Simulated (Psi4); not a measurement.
## Run report: CH₃AlCl₂O, property calculation

System: CH₃AlCl₂O.
Method: PBE0/def2-TZVPP, RKS, dispersion D4 (Psi4 1.11).

The geometry was optimised with PBE0/def2-TZVP.

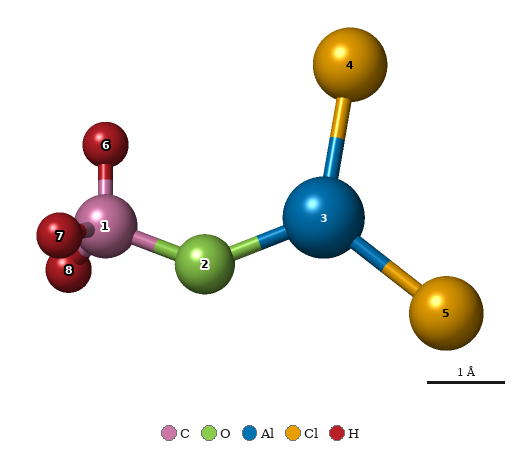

*The structure as given in the input (ball-and-stick view, seen at a tilt; atoms are numbered from 1 in the order of the input). Sticks mark near contacts.*

Bond lengths as drawn: Al–Cl 2.07 to 2.08 Å, Al–O 1.66 Å, C–H 1.09 to 1.10 Å and C–O 1.40 Å.

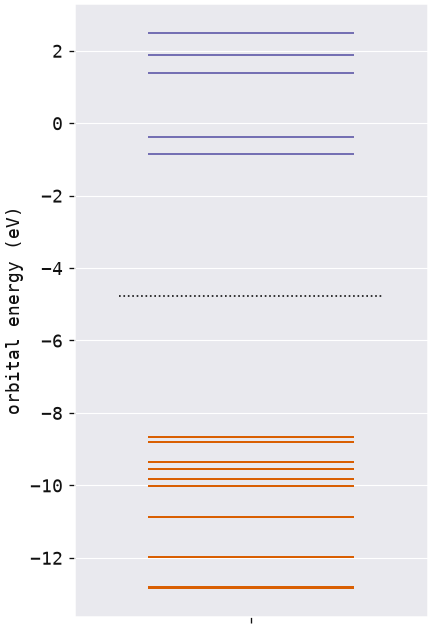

*Orbital energies near the frontier; the dotted line parts filled from empty levels, and levels within 0.02 eV of each other stand side by side.*

Highest filled −8.67 eV, lowest empty −0.85 eV, 7.82 eV apart.

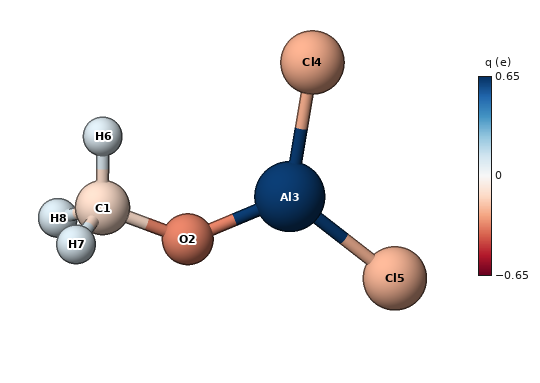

*Mulliken charges, as the colour of each atom (ball-and-stick view, seen at a tilt; atoms are numbered from 1 in the order of the input).*

By element: C −0.12, O −0.32, Al +0.61, Cl −0.24 to −0.22 and H +0.09 to +0.10 e.

The input and output of the run follow.

Input (ch3alcl2o.py)
```python
import psi4

psi4.set_memory('4400 MB')
psi4.set_num_threads(2)
psi4.set_output_file('ch3alcl2o.out', False)

geom = psi4.geometry("""
0 1
C     -0.568323     0.967614    -0.576609
O     -0.488966    -0.292236     0.032287
Al     0.717112    -1.256275     0.651963
Cl     2.701287    -0.630332     0.620806
Cl     0.226864    -3.101051     1.456063
H      0.411385     1.449028    -0.666323
H     -1.221374     1.619476     0.010280
H     -0.996783     0.866645    -1.577670
symmetry c1
""")

psi4.set_options(dict(scf_type='df', dft_radial_points=99, dft_spherical_points=590))

result, w = psi4.energy("pbe0-d4/def2-TZVPP", return_wfn=True)
psi4.oeprop(w, "DIPOLE", "MULLIKEN_CHARGES", "LOWDIN_CHARGES", "WIBERG_LOWDIN_INDICES", title="PBE0-D4")
print(f'pbe0-d4/def2-TZVPP energy: {result:.10f} Eh')
```

Launch command:
```bash
python ch3alcl2o.py
```

The program's output
```
Psi4 1.11 release

   => Loading Basis Set <=

    Name: DEF2-TZVPP
    Role: ORBITAL
    Keyword: BASIS

   => PBE0-D4(BJ,EEQ)ATM: Empirical Dispersion <=

        a1 =       0.400856
        a2 =       5.029288
       alp =      16.000000
        s6 =       1.000000
        s8 =       1.200655
        s9 =       1.000000
        ga =       3.000000
        gc =       2.000000
        wf =       6.000000

         ---------------------------------------------------------
                                   SCF
                              RKS Reference
                        2 Threads,   4196 MiB Core
         ---------------------------------------------------------

  ==> Geometry <==

    Molecular point group: c1
    Full point group: C1

    Geometry (in Angstrom), charge = 0, multiplicity = 1:

       Center              X                  Y                   Z               Mass
    ------------   -----------------  -----------------  -----------------  -----------------
         C           -1.391232628434     2.167225018384    -1.214127582578    12.000000000000
         O           -1.311875628434     0.907375018384    -0.605231582578    15.994914619570
         AL          -0.105797628434    -0.056663981616     0.014444417422    26.981538530000
         CL           1.878377371566     0.569279018384    -0.016712582578    34.968852682000
         CL          -0.596045628434    -1.901439981616     0.818544417422    34.968852682000
         H           -0.411524628434     2.648639018384    -1.303841582578     1.007825032230
         H           -2.044283628434     2.819087018384    -0.627238582578     1.007825032230
         H           -1.819692628434     2.066256018384    -2.215188582578     1.007825032230

  Running in c1 symmetry.

  Rotational constants: A =      0.08471  B =      0.06064  C =      0.03558 [cm^-1]
  Rotational constants: A =   2539.60227  B =   1818.08729  C =   1066.63119 [MHz]
  Nuclear repulsion =  324.899781585053063

  Charge       = 0
  Multiplicity = 1
  Electrons    = 64
  Nalpha       = 32
  Nbeta        = 32

  ==> Algorithm <==

  SCF Algorithm Type is DF.
  DIIS enabled.
  MOM disabled.
  Fractional occupation disabled.
  Guess Type is SAD.
  Energy threshold   = 1.00e-06
  Density threshold  = 1.00e-06
  Integral threshold = 1.00e-12

  ==> Primary Basis <==

  Basis Set: DEF2-TZVPP
    Blend: DEF2-TZVPP
    Number of shells: 82
    Number of basis functions: 230
    Number of Cartesian functions: 261
    Spherical Harmonics?: true
    Max angular momentum: 3

  ==> DFT Potential <==

   => LibXC <=

    Version 7.1.2

   => Composite Functional: PBE0-D4BJEEQATM <=

    PBE0-d4bjeeqatm Hyb-GGA Exchange-Correlation Functional

    Deriv               =              1
    GGA                 =           TRUE
    Meta                =          FALSE

    Exchange Hybrid     =           TRUE
    MP2 Hybrid          =          FALSE

   => Exchange Functionals <=

    0.7500   Perdew, Burke & Ernzerhof

   => Exact (HF) Exchange <=

    0.2500               HF

   => Correlation Functionals <=

    1.0000   Perdew, Burke & Ernzerhof

   => LibXC Density Thresholds  <==

    XC_HYB_GGA_XC_PBEH:  1.00E-15

   => Molecular Quadrature <=

    Radial Scheme          =       TREUTLER
    Pruning Scheme         =           NONE
    Nuclear Scheme         =       TREUTLER

    Blocking Scheme        =         OCTREE
    BS radius alpha        =              1
    Pruning alpha          =              1
    Radial Points          =             99
    Spherical Points       =            590
    Total Points           =         441291
    Total Blocks           =           3188
    Max Points             =            256
    Max Functions          =            200
    Weights Tolerance      =       1.00E-15

   => Loading Basis Set <=

    Name: (DEF2-TZVPP AUX)
    Role: JKFIT
    Keyword: DF_BASIS_SCF

  ==> Integral Setup <==

  DFHelper Memory: AOs need 0.218 GiB; user supplied 1.272 GiB.
  SCF_SUBTYPE=INCORE selected. In-core MEM_DF algorithm will be used.
  Using in-core AOs.

  ==> MemDFJK: Density-Fitted J/K Matrices <==

    J tasked:                   Yes
    K tasked:                   Yes
    wK tasked:                   No
    Memory [MiB]:              1302
    Algorithm:                 Core
    Schwarz Cutoff:           1E-12
    Mask sparsity (%):      12.4386
    Fitting Condition:        1E-10

   => Auxiliary Basis Set <=

  Basis Set: (DEF2-TZVPP AUX)
    Blend: DEF2-UNIVERSAL-JKFIT
    Number of shells: 182
    Number of basis functions: 590
    Number of Cartesian functions: 707
    Spherical Harmonics?: true
    Max angular momentum: 4

  Cached 100.0% of DFT collocation blocks in 1.802 [GiB].

  Minimum eigenvalue in the overlap matrix is 5.2323386952E-04.
  Reciprocal condition number of the overlap matrix is 6.9646795578E-05.
    Using symmetric orthogonalization.

  ==> Pre-Iterations <==

  SCF Guess: Superposition of Atomic Densities via on-the-fly atomic UHF (no occupation information).

   -------------------------
    Irrep   Nso     Nmo
   -------------------------
     A        230     230
   -------------------------
    Total     230     230
   -------------------------

  ==> Iterations <==

                           Total Energy        Delta E     RMS |[F,P]|

   @DF-RKS iter SAD: -1277.08287722789191   -1.27708e+03   0.00000e+00
   @DF-RKS iter   1: -1277.41130997929849   -3.28433e-01   3.78457e-03 ADIIS/DIIS
   @DF-RKS iter   2: -1276.92220141469579    4.89109e-01   5.90046e-03 ADIIS/DIIS
   @DF-RKS iter   3: -1277.66864705838884   -7.46446e-01   1.24012e-03 ADIIS/DIIS
   @DF-RKS iter   4: -1277.69693753606225   -2.82905e-02   2.24312e-04 ADIIS/DIIS
   @DF-RKS iter   5: -1277.69784574046162   -9.08204e-04   9.19915e-05 DIIS
   @DF-RKS iter   6: -1277.69802555226056   -1.79812e-04   1.69674e-05 DIIS
   @DF-RKS iter   7: -1277.69803097512658   -5.42287e-06   4.28318e-06 DIIS
   @DF-RKS iter   8: -1277.69803132873699   -3.53610e-07   1.30270e-06 DIIS
   @DF-RKS iter   9: -1277.69803137004533   -4.13083e-08   2.65971e-07 DIIS
  Energy and wave function converged.

  ==> Post-Iterations <==

   Electrons on quadrature grid:
      Ntotal   =   63.9999988858 ; deviation = -1.114e-06

    Orbital Energies [Eh]
    ---------------------

    Doubly Occupied:

       1A   -101.701372     2A   -101.700810     3A    -56.202267
       4A    -19.211756     5A    -10.274927     6A     -9.528909
       7A     -9.528385     8A     -7.259564     9A     -7.259145
      10A     -7.256557    11A     -7.255998    12A     -7.255976
      13A     -7.255367    14A     -4.230707    15A     -2.764451
      16A     -2.759947    17A     -2.758243    18A     -1.038558
      19A     -0.848540    20A     -0.837859    21A     -0.707945
      22A     -0.514851    23A     -0.471869    24A     -0.470679
      25A     -0.440124    26A     -0.400021    27A     -0.367684
      28A     -0.361451    29A     -0.351298    30A     -0.343599
      31A     -0.324017    32A     -0.318613

    Virtual:

      33A     -0.031310    34A     -0.014298    35A      0.050476
      36A      0.069132    37A      0.091441    38A      0.116961
      39A      0.120957    40A      0.134161    41A      0.142894
      42A      0.148462    43A      0.176259    44A      0.178305
      45A      0.183995    46A      0.207749    47A      0.215263
      48A      0.227335    49A      0.252765    50A      0.268568
      51A      0.308594    52A      0.331887    53A      0.354007
      54A      0.364260    55A      0.373652    56A      0.389392
      57A      0.392375    58A      0.418267    59A      0.425590
      60A      0.439643    61A      0.449309    62A      0.456882
      63A      0.459790    64A      0.485931    65A      0.510870
      66A      0.516940    67A      0.541646    68A      0.558534
      69A      0.561056    70A      0.577957    71A      0.585775
      72A      0.596920    73A      0.663068    74A      0.694231
      75A      0.699419    76A      0.723112    77A      0.732155
      78A      0.752849    79A      0.789675    80A      0.790692
      81A      0.838471    82A      0.868272    83A      0.871076
      84A      0.878815    85A      0.894248    86A      0.917148
      87A      0.929410    88A      0.979733    89A      0.986600
      90A      0.997586    91A      1.009342    92A      1.032016
      93A      1.060703    94A      1.108558    95A      1.116720
      96A      1.160768    97A      1.173741    98A      1.213244
      99A      1.279506   100A      1.315861   101A      1.340216
     102A      1.410940   103A      1.431218   104A      1.463653
     105A      1.537454   106A      1.718184   107A      1.735333
     108A      1.751067   109A      1.774694   110A      1.779402
     111A      1.788363   112A      1.803623   113A      1.862102
     114A      1.875718   115A      1.886938   116A      1.905109
     117A      1.916537   118A      1.925909   119A      1.971807
     120A      2.000041   121A      2.023990   122A      2.068571
     123A      2.085589   124A      2.085680   125A      2.088361
     126A      2.099965   127A      2.106720   128A      2.128023
     129A      2.163714   130A      2.169464   131A      2.213353
     132A      2.232936   133A      2.252195   134A      2.257519
     135A      2.262814   136A      2.279820   137A      2.284013
     138A      2.289519   139A      2.297366   140A      2.370409
     141A      2.411859   142A      2.458921   143A      2.479658
     144A      2.530052   145A      2.573308   146A      2.642513
     147A      2.695152   148A      2.732608   149A      2.794409
     150A      2.798229   151A      2.820295   152A      2.890044
     153A      2.890413   154A      2.935286   155A      2.950816
     156A      2.999881   157A      3.095071   158A      3.105556
     159A      3.191364   160A      3.254834   161A      3.256438
     162A      3.286805   163A      3.316752   164A      3.328859
     165A      3.365925   166A      3.432792   167A      3.502974
     168A      3.597907   169A      3.599339   170A      3.663180
     171A      3.724353   172A      3.758705   173A      3.821819
     174A      3.851124   175A      3.921609   176A      4.014852
     177A      4.022558   178A      4.089706   179A      4.193538
     180A      4.208572   181A      4.253566   182A      4.482698
     183A      4.496888   184A      4.567390   185A      4.799363
     186A      4.926327   187A      4.955196   188A      4.956647
     189A      4.998152   190A      5.107133   191A      5.274461
     192A      5.277739   193A      5.303480   194A      5.319103
     195A      5.500541   196A      5.517412   197A      5.656019
     198A      5.661872   199A      5.955235   200A      6.027796
     201A      6.225725   202A      6.538963   203A      6.667659
     204A      6.955775   205A      7.047688   206A      7.203518
     207A      8.069740   208A      8.082852   209A      8.087827
     210A      8.094414   211A      8.163719   212A      8.174639
     213A      8.190080   214A      8.210036   215A      8.238690
     216A      8.243204   217A      8.290168   218A      9.206301
     219A      9.534901   220A      9.749681   221A     10.764617
     222A     10.778748   223A     10.785955   224A     10.865703
     225A     11.129773   226A     11.209821   227A     23.612984
     228A     24.795694   229A     25.028977   230A     44.024945

    Final Occupation by Irrep:
              A
    DOCC [    32 ]
    NA   [    32 ]
    NB   [    32 ]

  @DF-RKS Final Energy: -1277.69803137004533

   => Energetics <=

    Nuclear Repulsion Energy =            324.8997815850530628
    One-Electron Energy =               -2413.0425174069168861
    Two-Electron Energy =                 878.4190827250787379
    DFT Exchange-Correlation Energy =     -67.9683567897179444
    Empirical Dispersion Energy =          -0.0060214835422190
    VV10 Nonlocal Energy =                  0.0000000000000000
    Total Energy =                      -1277.6980313700455554

Computation Completed

Properties will be evaluated at   0.000000,   0.000000,   0.000000 [a0]

Properties computed using the SCF density matrix

 Multipole Moments:

 ------------------------------------------------------------------------------------
     Multipole            Electronic (a.u.)      Nuclear  (a.u.)        Total (a.u.)
 ------------------------------------------------------------------------------------

 L = 1.  Multiply by 2.5417464519 to convert [e a0] to [Debye]
 Dipole X            :          4.8964113           -5.0902253           -0.1938140
 Dipole Y            :         -7.7541177            8.3392937            0.5851760
 Dipole Z            :          4.3370753           -4.6373280           -0.3002527
 Magnitude           :                                                    0.6856723

 ------------------------------------------------------------------------------------

	total time  =         21 seconds =       0.35 minutes

Properties will be evaluated at   0.000000,   0.000000,   0.000000 [a0]

Properties computed using the PBE0-D4 density matrix

 Multipole Moments:

 ------------------------------------------------------------------------------------
     Multipole            Electronic (a.u.)      Nuclear  (a.u.)        Total (a.u.)
 ------------------------------------------------------------------------------------

 L = 1.  Multiply by 2.5417464519 to convert [e a0] to [Debye]
 Dipole X            :          4.8964113           -5.0902253           -0.1938140
 Dipole Y            :         -7.7541177            8.3392937            0.5851760
 Dipole Z            :          4.3370753           -4.6373280           -0.3002527
 Magnitude           :                                                    0.6856723

 ------------------------------------------------------------------------------------
  Mulliken Charges: (a.u.)
   Center  Symbol    Alpha    Beta     Spin     Total
       1     C     3.05868  3.05868  0.00000 -0.11736
       2     O     4.16091  4.16091  0.00000 -0.32181
       3    AL     6.19255  6.19255  0.00000  0.61491
       4    CL     8.61907  8.61907  0.00000 -0.23815
       5    CL     8.61074  8.61074  0.00000 -0.22148
       6     H     0.45509  0.45509  0.00000  0.08982
       7     H     0.45146  0.45146  0.00000  0.09707
       8     H     0.45150  0.45150  0.00000  0.09699

   Total alpha = 32.00000, Total beta = 32.00000, Total charge =  0.00000

  Lowdin Charges: (a.u.)
   Center  Symbol    Alpha    Beta     Spin     Total
       1     C     3.04185  3.04185  0.00000 -0.08369
       2     O     3.93303  3.93303  0.00000  0.13395
       3    AL     6.86572  6.86572  0.00000 -0.73145
       4    CL     8.33636  8.33636  0.00000  0.32728
       5    CL     8.32873  8.32873  0.00000  0.34253
       6     H     0.49894  0.49894  0.00000  0.00212
       7     H     0.49768  0.49768  0.00000  0.00463
       8     H     0.49768  0.49768  0.00000  0.00463

  Total alpha = 32.00000, Total beta = 32.00000, Total charge =  0.00000

  Wiberg Bond Indices using Orthogonal Lowdin Orbitals:

  Irrep: 1 Size: 8 x 8

                 1                   2                   3                   4                   5

    1     0.00000000000000     1.43972690572133     0.20259700809124     0.01515017914855     0.00639416042060
    2     1.43972690572133     0.00000000000000     1.62757604523916     0.04375547129732     0.04195670093989
    3     0.20259700809124     1.62757604523916     0.00000000000000     2.04099580390905     2.06575227502443
    4     0.01515017914855     0.04375547129732     2.04099580390905     0.00000000000000     0.04435114672593
    5     0.00639416042060     0.04195670093989     2.06575227502443     0.04435114672593     0.00000000000000
    6     0.96121896820127     0.08310434194982     0.02639359113147     0.00556409138717     0.00049462397037
    7     0.96877130012076     0.08218767247301     0.01548928633226     0.00064752628208     0.00073406189476
    8     0.96873711563115     0.08213682516334     0.01557193832025     0.00064443736832     0.00073460586155

                 6                   7                   8

    1     0.96121896820127     0.96877130012076     0.96873711563115
    2     0.08310434194982     0.08218767247301     0.08213682516334
    3     0.02639359113147     0.01548928633226     0.01557193832025
    4     0.00556409138717     0.00064752628208     0.00064443736832
    5     0.00049462397037     0.00073406189476     0.00073460586155
    6     0.00000000000000     0.09310436831357     0.09309866588795
    7     0.09310436831357     0.00000000000000     0.09442895400035
    8     0.09309866588795     0.09442895400035     0.00000000000000

  Atomic Valences:

 #  #
 Irrep: 1
      1:    4.562595637334890
      2:    3.400443962783875
      3:    5.994375948047863
      4:    2.151108656118418
      5:    2.160417574837526
      6:    1.262978650841621
      7:    1.255363169416786
      8:    1.255352542232917
```

Standard output
```
pbe0-d4/def2-TZVPP energy: -1277.6980313700 Eh
```

Key numbers

```tsv
quantity	value
outcome	converged
total energy	−1277.698031 hartree
dispersion energy	−0.006021 hartree
basis functions	230
HOMO	−8.67 eV
LUMO	−0.85 eV
dipole moment	1.74 D
hardware	2 threads of Intel Xeon @ 2.50GHz (Skylake/Cascade Lake), 12 GiB of memory available, shared host
wall time	24 s (CPU time 72 s)
peak memory	2.3 GiB
```
